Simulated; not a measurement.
# Resistance of the fcc Ag(100) / fcc Au(100) interface, part 2 of 2

How much resistance does one fcc Ag(100) / fcc Au(100) interface add to a current across the layers?

unnamed code; plane-wave DFT, PBE, PAW files; ballistic transport by layer matching (Landauer), zero bias; PAW set soft_1 (the session's first sound run).

So far, transmission per spin nearest the Fermi level: step 2 (transmission: PBE) 0.887.

### Step 6. Transmission: LDA

The functional changes to LDA at the same atoms, which shifts d bands against the Fermi level. To save time only the energies from -0.06 to 0.06 eV are solved. The mesh is 42×42 and the cutoff, the files' own for this level, 420 eV.

This step: plane-wave DFT, LDA, PAW files; ballistic transport by layer matching (Landauer), zero bias; PAW set soft_1.

File input.yaml:

```yaml
crystal:
  lattice:
    - [2.8865689798, 0.0, 0.0]
    - [0.0, 2.8865689798, 0.0]
    - [0.0, 0.0, 40.8223661177]
  atoms:
    - { symbol: Ag, position: [0.0, 0.0, 0.0244963753] }
    - { symbol: Ag, position: [0.5, 0.5, 0.074642435] }
    - { symbol: Ag, position: [0.0, 0.0, 0.1247884946] }
    - { symbol: Ag, position: [0.5, 0.5, 0.1749345543] }
    - { symbol: Ag, position: [0.0, 0.0, 0.225080614] }
    - { symbol: Ag, position: [0.5, 0.5, 0.2752266737] }
    - { symbol: Ag, position: [0.0, 0.0, 0.3253727334] }
    - { symbol: Ag, position: [0.5, 0.5, 0.3755187931] }
    - { symbol: Ag, position: [0.0, 0.0, 0.4256648527] }
    - { symbol: Ag, position: [0.5, 0.5, 0.4758109124] }
    - { symbol: Au, position: [0.0, 0.0, 0.5258109124] }
    - { symbol: Au, position: [0.5, 0.5, 0.5756648527] }
    - { symbol: Au, position: [0.0, 0.0, 0.6255187931] }
    - { symbol: Au, position: [0.5, 0.5, 0.6753727334] }
    - { symbol: Au, position: [0.0, 0.0, 0.7252266737] }
    - { symbol: Au, position: [0.5, 0.5, 0.775080614] }
    - { symbol: Au, position: [0.0, 0.0, 0.8249345543] }
    - { symbol: Au, position: [0.5, 0.5, 0.8747884946] }
    - { symbol: Au, position: [0.0, 0.0, 0.924642435] }
    - { symbol: Au, position: [0.5, 0.5, 0.9744963753] }
kpoints:
  mp_grid: { grid: [13, 13, 1] }
hamiltonian:
  xc: lda
  pseudopotentials: { kind: paw, paw: { folder: soft_1 }, xc_functional: pbe }
scf:
  occupations: { method: fermi_dirac, width: 0.1 }
output:
  transmission:
    leads: [[4, 5], [14, 15]]
    kmesh: [42, 42]
    e_range: [-0.06, 0.06]
    de: 0.04
  write_potential: true
  write_density: true
  volumetric_format: npy
```

Command:

```console
> dft run input.yaml --threads 4 --pin off --max-ram 15360MiB --backend cpu --events-out ev --progress --plain --runs-dir out
```

Numbers of over 12 decimals in the logs are rounded to 6 here.

What it wrote:

```text
[...]
Crystal: 20 atoms, lattice volume = 340.143 Å³
Basis set: ecut = 420 eV, 6629 PW (Γ)
Bands: 228, of which v1, the nominal top of the filled ones, is band 190 counted from 1 (189 counted from 0)
Symmetry: 16 space group operations
[...]
k-points: 28 of 169
[...]
SCF iter   1: F=—  HF=-203267.686719 eV  |F-HF|=—  |Δ(HF+E_count)|=         —  Δρ=1.40e-1  dr2=9.32e2  ethr=3.10e-3  ⟨swp⟩=4.5  Hψ=19272  notcnv=0  defer=289
[...]
SCF iter  15: F=-203245.785710 eV  HF=-203245.785710 eV  |F-HF|=4.75e-8  |Δ(HF+E_count)|=   1.29e-8  Δρ=9.50e-7  dr2=4.86e-8  ethr=2.63e-11  ⟨swp⟩=10.9  Hψ=24954  notcnv=0
SCF 1 converged in 15 iterations: F = -203245.785710 eV  dr2 = 4.86e-8
[...]
transmission: 740 of 7337 steps passed
transmission: 1470 of 7337 steps passed
[...]
transmission: 7337 of 7337 steps passed
SCF converged after 15 iterations
Free energy (F): -203245.785710 eV
[...]
Internal energy: -203245.605437 eV  (E = F + TS)
E sigma→0 (E₀):  -203245.695573 eV
Entropy (-TS):   -0.180273 eV (-9.014 meV/atom)
Fermi energy:    18.584696 eV
[...]
--- Band table (eV; the first three rows and the last of 28) ---
  k-point 0: bands = [... 186 lower, 16.3446, 16.3446, 16.3898, 16.4980, 16.5660, 16.6620, 16.6620, 16.8792, ... 34 higher]
  k-point 1: bands = [... 186 lower, 16.3376, 16.3620, 16.4071, 16.4665, 16.5721, 16.7280, 16.8593, 16.9372, ... 34 higher]
  k-point 2: bands = [... 186 lower, 16.3550, 16.5175, 16.6474, 16.6556, 16.6649, 16.7502, 16.7804, 17.7527, ... 34 higher]
  k-point 27: bands = [... 186 lower, 20.5620, 20.6052, 21.2555, 21.2630, 21.5275, 21.5508, 22.3207, 22.3568, ... 34 higher]
--- Transmission ---
  basis      : 69 plane waves across, 29 finite elements along
  points     : 253, standing for a mesh of 42 x 42
[...]
channels       : 9.257370e-1 a spin
[...]
slowest decay  : 0.0499 /Å at (0.4286, 0.4048)
[...]
channels       : 9.574830e-1 a spin
[...]
slowest decay  : 0.0499 /Å at (0.4762, 0.3810)
  junction   : crystal 0 to crystal 1, 10.91 to 29.29 Å
    transmission   : 8.877861e-1 a spin
[...]
```

Wall time 2 min (4 threads of Arm Neoverse V1, shared host); peak memory 2.4 GiB; 7.8 min of CPU time.

This step gave:

| Property | Result |
| --- | --- |
| free energy | -203245.7857 eV |
| energy at zero smearing | -203245.6956 eV |
| Fermi energy | 18.58 eV |
| step of the lead's potential | 0.6 meV |

Per spin. Transmission, zone mean against energy, zero at the Fermi level:

```tsv
energy (eV)	transmission, zone mean
-0.0600	0.887
-0.0200	0.888
0.0200	0.883
0.0600	0.888
```

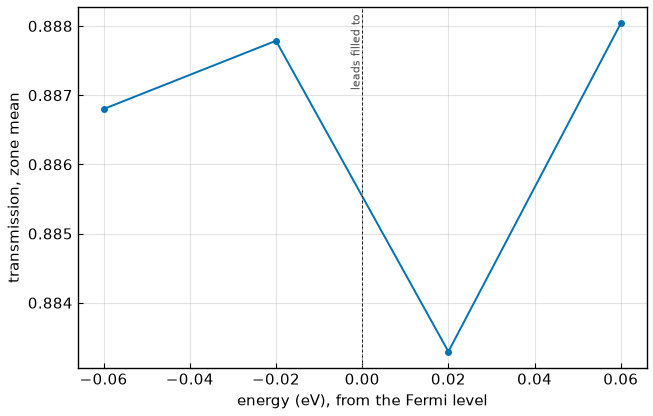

Transmission, zone mean, plotted against energy.

Over the solved energies the transmission per spin lies between 0.883 and 0.888, out of 0.927 channels of the lead on average (up to 0.930).

### Step 7. Resistance: LDA

This step: plane-wave DFT, LDA, PAW files; ballistic transport by layer matching (Landauer), zero bias; specific resistance of one interface, 1/T less the mean of the leads' 1/N; PAW set soft_1.

Numbers from this step:

| Property | Result |
| --- | --- |
| area resistance | 0.07041 fΩ m² |
| T over the leads' mean channel count | 0.9417 |
| twice the interface resistance (2AR, or 2AR* for magnets) | 0.1408 fΩ m² |

Twice the interface resistance is 0.141 fΩ m² here, against 0.146 in the first run; 94.2 % of the two leads' mean channel count pass, 94.0 % before.

### Step 8. Transmission: r2SCAN, cutoff 500 eV

The same with r2SCAN, the dearer rung. To save time only the energies from -0.06 to 0.06 eV are solved. The mesh is 42×42 and the cutoff, the files' own for this level, 500 eV.

This step: plane-wave DFT, r2SCAN, PAW files; ballistic transport by layer matching (Landauer), zero bias; PAW set soft_1.

input.yaml, as its differences from that of step 6:

```diff
@@ -29,4 +29,4 @@
 hamiltonian:
-  xc: lda
-  pseudopotentials: { kind: paw, paw: { folder: soft_1 }, xc_functional: pbe }
+  xc: r2scan
+  pseudopotentials: { kind: paw, paw: { folder: soft_1 } }
 scf:
```

What it wrote:

```text
[...]
Crystal: 20 atoms, lattice volume = 340.143 Å³
Basis set: ecut = 500 eV, 8733 PW (Γ), exchange–correlation on 96×96×1200 points (64 copies of the dense FFT grid, shifted against one another)
Bands: 228, of which v1, the nominal top of the filled ones, is band 190 counted from 1 (189 counted from 0)
Symmetry: 16 space group operations
[...]
k-points: 28 of 169
[...]
SCF iter   1: F=—  HF=-207704.996401 eV  |F-HF|=—  |Δ(HF+E_count)|=         —  Δρ=1.04e-1  dr2=5.22e2  dr2_τ=2.22e0  ethr=3.10e-3  ⟨swp⟩=4.5  Hψ=19283  notcnv=0  defer=307
[...]
SCF iter  14: F=-207691.582355 eV  HF=-207691.582355 eV  |F-HF|=6.43e-8  |Δ(HF+E_count)|=  9.31e-10  Δρ=1.96e-6  dr2=8.09e-8  dr2_τ=1.51e-9  ethr=2.63e-11  ⟨swp⟩=11.1  Hψ=27268  notcnv=0
SCF 1 converged in 14 iterations: F = -207691.582355 eV  dr2 = 8.09e-8
[...]
transmission: 788 of 7843 steps passed
transmission: 1570 of 7843 steps passed
[...]
transmission: 7843 of 7843 steps passed
SCF converged after 14 iterations
Free energy (F): -207691.582355 eV
[...]
Internal energy: -207691.410994 eV  (E = F + TS)
E sigma→0 (E₀):  -207691.496674 eV
Entropy (-TS):   -0.171361 eV (-8.568 meV/atom)
Fermi energy:    18.941164 eV
[...]
--- Band table (eV; the first three rows and the last of 28) ---
  k-point 0: bands = [... 186 lower, 16.4330, 16.5459, 16.6190, 16.6359, 16.6869, 16.7452, 16.7452, 16.9729, ... 34 higher]
  k-point 1: bands = [... 186 lower, 16.3830, 16.4172, 16.5174, 16.5327, 16.6359, 16.8072, 16.9516, 17.2139, ... 34 higher]
  k-point 2: bands = [... 186 lower, 16.4038, 16.5776, 16.7264, 16.8302, 16.8542, 16.8702, 16.8772, 18.0520, ... 34 higher]
  k-point 27: bands = [... 186 lower, 21.0630, 21.1094, 21.7880, 21.8006, 22.0538, 22.0764, 22.8752, 22.9221, ... 34 higher]
--- Transmission ---
  basis      : 89 plane waves across, 31 finite elements along
  points     : 253, standing for a mesh of 42 x 42
[...]
channels       : 9.257370e-1 a spin
[...]
slowest decay  : 0.0212 /Å at (0.4524, 0.3571)
[...]
channels       : 9.552154e-1 a spin
[...]
slowest decay  : 0.0446 /Å at (0.4524, 0.4286)
  junction   : crystal 0 to crystal 1, 10.91 to 29.29 Å
    transmission   : 8.812238e-1 a spin
[...]
```

Run time: 3.3 min. Hardware: 4 threads; peak memory 3.6 GiB.

This step gave:

| Property | Result |
| --- | --- |
| free energy | -207691.5824 eV |
| energy at zero smearing | -207691.4967 eV |
| Fermi energy | 18.94 eV |
| step of the lead's potential | 1.1 meV |

Per spin. The transmission, zone mean by energy, zero at the Fermi level:

```tsv
energy (eV)	transmission, zone mean
-0.0600	0.882
-0.0200	0.881
0.0200	0.886
0.0600	0.886
```

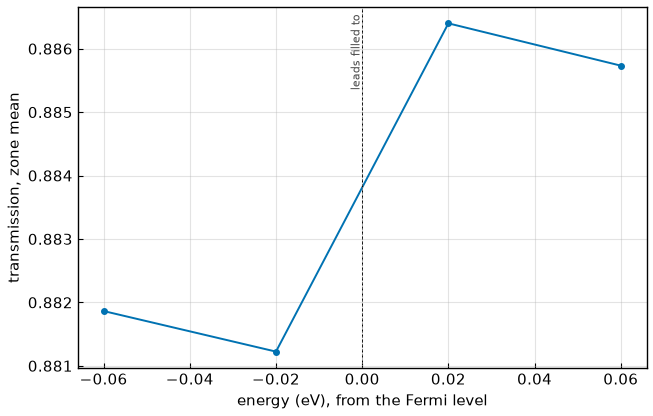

Transmission, zone mean, plotted against energy.

Over the solved energies the transmission per spin lies between 0.881 and 0.886, out of 0.929 channels of the lead on average (up to 0.930).

### Step 9. Resistance: r2SCAN

This step: plane-wave DFT, r2SCAN, PAW files; ballistic transport by layer matching (Landauer), zero bias; specific resistance of one interface, 1/T less the mean of the leads' 1/N; PAW set soft_1.

Numbers from this step:

* area resistance: 0.07550 fΩ m²
* T over the leads' mean channel count: 0.9378
* twice the interface resistance (2AR, or 2AR* for magnets): 0.1510 fΩ m²

Twice the interface resistance is 0.151 fΩ m² here, against 0.146 in the first run; 93.8 % of the two leads' mean channel count pass, 94.0 % before.

### Step 10. What came out

```yaml
2ar_pbe: 0.146 fΩ m²
2ar_lda: 0.141 fΩ m²
2ar_r2scan: 0.151 fΩ m²
```

What this shows: One interface gives 2AR = 0.146 fΩ m² (PBE). The functionals span 0.141 to 0.151 fΩ m². A mesh a third as fine gives 0.0989 against 0.146 fΩ m². The formula assumes diffuse scattering between interfaces; layers sit on ideal sites at each metal's own atomic volume. Spin-orbit coupling is left out, which matters for Au.

[Logs are printed without paths, hosts, clocks, repeated set-up lines and the standing remarks that a program may print on its own settings, such as how far it seeks lower states.]

[Hosts, paths, dates, database ids (printed as entryN), source tags and the programs' standing remarks are cut or masked in the printed files.]
